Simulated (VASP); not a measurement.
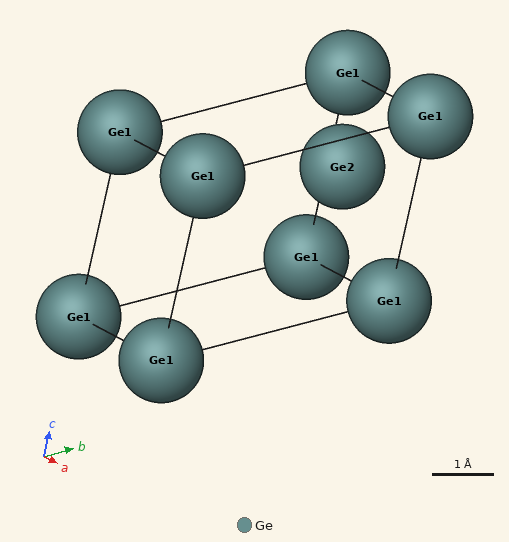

The input geometry (spheres-only view of the reduced cell, seen slightly off an axis; atoms are numbered from 1 in the order of the input).

## Ge: single-point calculation

System: Ge (Imma, 2 atoms in the cell).
Method: DFT, plane waves, PAW, settings varied from a PBE run (VASP 6.6.1).

The structure was built on a prototype by a generator. The geometry comes from this level: r2SCAN (a point of a series of strains).

### OSZICAR
```
N       E                     dE             d eps       ncg     rms          rms(c)
DAV:   1     0.187273463330E+03    0.18727E+03   -0.14007E+04  4537   0.346E+03
DAV:   2     0.181332195236E+02   -0.16914E+03   -0.16409E+03  4000   0.617E+02
DAV:   3    -0.830375670140E+01   -0.26437E+02   -0.26279E+02  4560   0.143E+02
DAV:   4    -0.916980534793E+01   -0.86605E+00   -0.86588E+00  4475   0.302E+01
DAV:   5    -0.918425415609E+01   -0.14449E-01   -0.14457E-01  4639   0.427E+00    0.315E+00
DAV:   6    -0.913310571840E+01    0.51148E-01   -0.19414E-02  4925   0.149E+00    0.186E+00
DAV:   7    -0.910432033614E+01    0.28785E-01   -0.44731E-02  4550   0.194E+00    0.148E-01
DAV:   8    -0.910592412409E+01   -0.16038E-02   -0.55067E-03  4535   0.916E-01    0.433E-02
DAV:   9    -0.910613871405E+01   -0.21459E-03   -0.26970E-04  4470   0.194E-01    0.135E-02
DAV:  10    -0.910615348986E+01   -0.14776E-04   -0.25869E-05  5305   0.455E-02    0.615E-03
DAV:  11    -0.910615664757E+01   -0.31577E-05   -0.41612E-06  4365   0.214E-02    0.129E-03
DAV:  12    -0.910615665528E+01   -0.77116E-08   -0.12289E-07  3802   0.531E-03
   1 F= -.91061567E+01 E0= -.91061567E+01  d E =0.000000E+00
```

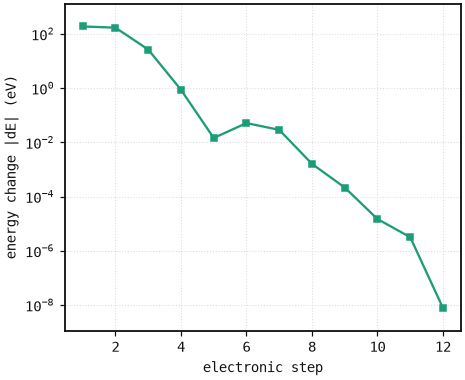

Convergence of the self-consistent field: energy change |dE| against the electronic step. It takes 12 electronic steps. The density is held fixed in the first few steps, and dE rises again when its update begins.

### Parts of OUTCAR
```
k-points           NKPTS =     95   k-points in BZ     NKDIM =     95   number of bands    NBANDS=     21

   NELECT =      27.9800    total number of electrons

   dimension x,y,z NGX =    30 NGY =   30 NGZ =   30
   dimension x,y,z NGXF=    60 NGYF=   60 NGZF=   60

  energy-cutoff  :      520.00
  volume of cell :       45.66
      direct lattice vectors                 reciprocal lattice vectors
     0.005106372  2.836873512  2.836873512    -0.176568191  0.176568191  0.176250368
     2.836873512  0.005106372  2.836873512     0.176568191 -0.176568191  0.176250368
     2.841979884  2.841979884  0.000000000     0.175933687  0.175933687 -0.176250368

 k-points in reciprocal lattice and weights: KPOINTS created by Atomic Simulation Env
   0.00000000  0.00000000  0.00000000       0.002
   0.12500000  0.00000000  0.00000000       0.008
   0.25000000  0.00000000  0.00000000       0.008
   0.37500000  0.00000000  0.00000000       0.008
   0.50000000  0.00000000  0.00000000       0.004
   0.12500000  0.12500000  0.00000000       0.004
   0.25000000  0.12500000  0.00000000       0.008
   0.37500000  0.12500000  0.00000000       0.008
   0.50000000  0.12500000  0.00000000       0.008
  -0.37500000  0.12500000  0.00000000       0.008
  -0.25000000  0.12500000  0.00000000       0.008
  -0.12500000  0.12500000  0.00000000       0.004
   0.25000000  0.25000000  0.00000000       0.004
   0.37500000  0.25000000  0.00000000       0.008
   0.50000000  0.25000000  0.00000000       0.008
  -0.37500000  0.25000000  0.00000000       0.008
  -0.25000000  0.25000000  0.00000000       0.004
   0.37500000  0.37500000  0.00000000       0.004
   0.50000000  0.37500000  0.00000000       0.008
  -0.37500000  0.37500000  0.00000000       0.004
   0.50000000  0.50000000  0.00000000       0.002
  -0.00000000 -0.00000000  0.12500000       0.008
   0.12500000 -0.00000000  0.12500000       0.008
   0.25000000  0.00000000  0.12500000       0.016
   0.37500000 -0.00000000  0.12500000       0.016
   0.50000000  0.00000000  0.12500000       0.016
  -0.37500000 -0.00000000  0.12500000       0.016
  -0.25000000  0.00000000  0.12500000       0.016
  -0.12500000 -0.00000000  0.12500000       0.016
   0.25000000  0.25000000  0.12500000       0.008
   0.37500000  0.25000000  0.12500000       0.016
   0.50000000  0.25000000  0.12500000       0.016
  -0.37500000  0.25000000  0.12500000       0.016
  -0.25000000  0.25000000  0.12500000       0.016
  -0.12500000  0.25000000  0.12500000       0.008
   0.37500000  0.37500000  0.12500000       0.008
   0.50000000  0.37500000  0.12500000       0.016
  -0.37500000  0.37500000  0.12500000       0.016
  -0.25000000  0.37500000  0.12500000       0.008
   0.50000000  0.50000000  0.12500000       0.008
  -0.37500000  0.50000000  0.12500000       0.008
  -0.00000000 -0.00000000  0.25000000       0.008
   0.12500000 -0.00000000  0.25000000       0.016
   0.25000000 -0.00000000  0.25000000       0.008
   0.37500000 -0.00000000  0.25000000       0.016
   0.50000000  0.00000000  0.25000000       0.016
  -0.37500000  0.00000000  0.25000000       0.016
  -0.25000000 -0.00000000  0.25000000       0.016
  -0.12500000  0.00000000  0.25000000       0.016
   0.12500000  0.12500000  0.25000000       0.004
   0.37500000  0.12500000  0.25000000       0.016
   0.50000000  0.12500000  0.25000000       0.016
  -0.37500000  0.12500000  0.25000000       0.008
   0.37500000  0.37500000  0.25000000       0.008
   0.50000000  0.37500000  0.25000000       0.016
  -0.37500000  0.37500000  0.25000000       0.016
  -0.25000000  0.37500000  0.25000000       0.016
  -0.12500000  0.37500000  0.25000000       0.008
   0.50000000  0.50000000  0.25000000       0.008
  -0.37500000  0.50000000  0.25000000       0.016
  -0.25000000  0.50000000  0.25000000       0.008
  -0.37500000 -0.37500000  0.25000000       0.004
   0.00000000  0.00000000  0.37500000       0.008
   0.12500000  0.00000000  0.37500000       0.016
   0.25000000  0.00000000  0.37500000       0.016
   0.37500000  0.00000000  0.37500000       0.008
   0.50000000  0.00000000  0.37500000       0.016
  -0.37500000  0.00000000  0.37500000       0.016
  -0.25000000  0.00000000  0.37500000       0.016
  -0.12500000  0.00000000  0.37500000       0.016
   0.12500000  0.12500000  0.37500000       0.008
   0.25000000  0.12500000  0.37500000       0.008
   0.50000000  0.12500000  0.37500000       0.016
  -0.37500000  0.12500000  0.37500000       0.016
  -0.25000000  0.12500000  0.37500000       0.016
  -0.12500000  0.12500000  0.37500000       0.016
   0.50000000  0.50000000  0.37500000       0.008
  -0.37500000  0.50000000  0.37500000       0.016
  -0.25000000  0.50000000  0.37500000       0.016
  -0.12500000  0.50000000  0.37500000       0.008
  -0.37500000 -0.37500000  0.37500000       0.008
  -0.25000000 -0.37500000  0.37500000       0.008
  -0.00000000 -0.00000000  0.50000000       0.004
   0.12500000  0.00000000  0.50000000       0.016
   0.25000000 -0.00000000  0.50000000       0.016
   0.37500000 -0.00000000  0.50000000       0.016
   0.50000000 -0.00000000  0.50000000       0.004
   0.12500000  0.12500000  0.50000000       0.008
   0.25000000  0.12500000  0.50000000       0.016
   0.37500000  0.12500000  0.50000000       0.008
  -0.37500000  0.12500000  0.50000000       0.008
  -0.25000000  0.12500000  0.50000000       0.016
  -0.12500000  0.12500000  0.50000000       0.008
   0.25000000  0.25000000  0.50000000       0.004
  -0.25000000  0.25000000  0.50000000       0.004

 E-fermi :   4.5315

 k-point     1 :       0.0000    0.0000    0.0000
  band No.  band energies     occupation
      1     -19.9041      2.00000
      2     -19.9024      2.00000
      3     -19.9009      2.00000
      4     -19.8669      2.00000
      5     -19.8668      2.00000
      6     -19.6624      2.00000
      7     -19.6609      2.00000
      8     -19.6597      2.00000
      9     -19.6483      2.00000
     10     -19.6481      2.00000
     11      -7.7966      2.00000
     12       4.8647      1.94260
     13       4.8954     -0.34147
     14       4.9090     -0.34253
     15       4.9229      0.00000
     16       7.4470      0.00000
     17       7.4654      0.00000
     18       7.4830      0.00000
     19      11.3327      0.00000
     20      14.3761      0.00000
     21      14.3763      0.00000

 k-point     2 :       0.1250    0.0000    0.0000
  band No.  band energies     occupation
      1     -19.9108      2.00000
      2     -19.9091      2.00000
      3     -19.9009      2.00000
      4     -19.8558      2.00000
      5     -19.8555      2.00000
      6     -19.6735      2.00000
      7     -19.6726      2.00000
      8     -19.6630      2.00000
      9     -19.6386      2.00000
     10     -19.6380      2.00000
     11      -7.6073      2.00000
     12       2.5541      2.00273
     13       4.5642      1.67156
     14       4.5805      1.35683
     15       5.9036      0.00000
     16       7.8928      0.00000
     17       7.9158      0.00000
     18       8.3896      0.00000
     19      12.2602      0.00000
     20      13.4774      0.00000
     21      13.4908      0.00000

 k-point     3 :       0.2500    0.0000    0.0000
  band No.  band energies     occupation
      1     -19.9205      2.00000
      2     -19.9191      2.00000
      3     -19.8946      2.00000
      4     -19.8387      2.00000
      5     -19.8387      2.00000
      6     -19.6866      2.00000
      7     -19.6864      2.00000
      8     -19.6704      2.00000
      9     -19.6288      2.00000
     10     -19.6280      2.00000
     11      -7.0584      2.00000
     12       0.2139      2.00000
     13       4.0222      1.99983
     14       4.0350      2.00523
     15       5.5435      0.00000
     16       8.5259      0.00000
     17       8.5434      0.00000
     18      10.5068      0.00000
     19      12.9324      0.00000
     20      13.2192      0.00000
     21      13.2499      0.00000

 k-point     4 :       0.3750    0.0000    0.0000
  band No.  band energies     occupation
      1     -19.9253      2.00000
      2     -19.9240      2.00000
      3     -19.8881      2.00000
      4     -19.8286      2.00000
      5     -19.8281      2.00000
      6     -19.6939      2.00000
      7     -19.6933      2.00000
      8     -19.6780      2.00000
      9     -19.6237      2.00000
     10     -19.6228      2.00000
     11      -6.2548      2.00000
     12      -1.7243      2.00000
     13       3.6382      2.00000
     14       3.6481      2.00000
     15       5.1837      0.00000
     16       8.6797      0.00000
     17       8.6925      0.00000
     18      12.1574      0.00000
     19      13.1819      0.00000
     20      14.3792      0.00000
     21      14.4255      0.00000

 k-point     5 :       0.5000    0.0000    0.0000
  band No.  band energies     occupation
      1     -19.9265      2.00000
      2     -19.9253      2.00000
      3     -19.8854      2.00000
      4     -19.8259      2.00000
      5     -19.8252      2.00000
      6     -19.6956      2.00000
      7     -19.6947      2.00000
      8     -19.6812      2.00000
      9     -19.6223      2.00000
     10     -19.6213      2.00000
     11      -5.7206      2.00000
     12      -2.6444      2.00000
     13       3.5045      2.00000
     14       3.5135      2.00000
     15       5.0547      0.00000
     16       8.6471      0.00000
     17       8.6591      0.00000
     18      12.0450      0.00000
     19      15.4408      0.00000
     20      15.9115      0.00000
     21      16.0764      0.00000

 [... the levels of 89 k-points are left out ...]

 k-point    95 :      -0.2500    0.2500    0.5000
  band No.  band energies     occupation
      1     -19.9491      2.00000
      2     -19.9491      2.00000
      3     -19.8103      2.00000
      4     -19.8103      2.00000
      5     -19.7623      2.00000
      6     -19.7623      2.00000
      7     -19.7312      2.00000
      8     -19.7312      2.00000
      9     -19.5960      2.00000
     10     -19.5960      2.00000
     11      -3.8494      2.00000
     12      -3.8494      2.00000
     13       1.0527      2.00000
     14       1.0527      2.00000
     15       9.2066      0.00000
     16       9.2066      0.00000
     17       9.6360      0.00000
     18       9.6360      0.00000
     19      15.8852      0.00000
     20      15.8852      0.00000
     21      17.8467      0.00000

  Total        0.6468498      0.6468498      0.6388137     -0.0642001      0.0000000      0.0000000
  in kB       22.6968483     22.6968483     22.4148724     -2.2526711      0.0000000      0.0000000
  external PRESSURE =      22.6028563 kB  Pullay stress =       0.0000000 kB

 POSITION                                       TOTAL-FORCE (eV/Angst)
 -----------------------------------------------------------------------------------
      2.84198      2.84198      0.00126        -0.000000     -0.000000      0.012088
      1.42099      1.42099      1.41717         0.000000      0.000000     -0.012088
 -----------------------------------------------------------------------------------
    total drift:                                0.000000      0.000000      0.000000

  FREE ENERGIE OF THE ION-ELECTRON SYSTEM (eV)
  ---------------------------------------------------
  free  energy   TOTEN  =        -9.1061566553 eV

  energy  without entropy=       -9.1061566553  energy(sigma->0) =       -9.10615666
```

This output came from the following input.

### INCAR
```
ENCUT = 520.000000
EDIFF = 1.00e-07
GGA = PE
PREC = Accurate
IBRION = -1
ISIF = 2
NBANDS = 21
NSW = 0
LASPH = .TRUE.
LCHARG = .FALSE.
LWAVE = .FALSE.
LREAL = .FALSE.
ISMEAR = -5
SIGMA = 0.01
NELECT = 27.98
NELM = 67
```

### KPOINTS
```
KPOINTS created by Atomic Simulation Environment
0
Gamma
8 8 8
0 0 0
```

### POSCAR
```
Ge
 1.0000000000000000
     0.0051063723000000    2.8368735120999999    2.8368735120999999
     2.8368735120999999    0.0051063723000000    2.8368735120999999
     2.8419798844000002    2.8419798844000002    0.0000000000000000
 Ge
   2
Cartesian
 -0.0000000000000000 -0.0000000000000000  0.0012634918229594
  1.4209899422000003  1.4209899422000003  1.4171732642270405
```

Command:
```bash
mpirun -np 1 vasp_std
```

### Key numbers

```csv
quantity,value
outcome,converged
space group (tolerance 0.01 Å),Imma (74)
electrons treated,27.980
free energy,−9.1062 eV
Fermi energy,4.532 eV
pressure,2.26 GPa
largest force (length of the vector),0.012 eV/Å
hardware,"1 CPU thread, shared host"
wall time,32 s
peak memory,0.21 GiB
```

### Remarks

Settings chosen away from the usual ones: ISMEAR = -5; SIGMA = 0.01; NELECT changed by -0.02 from the neutral count; NELM = 67. These settings are looser than, or depart from, a standard set-up, so the numbers are not reference values for this system.

Hardware used: one MPI rank of Intel Xeon 6975P-C. The machine was shared with other jobs.
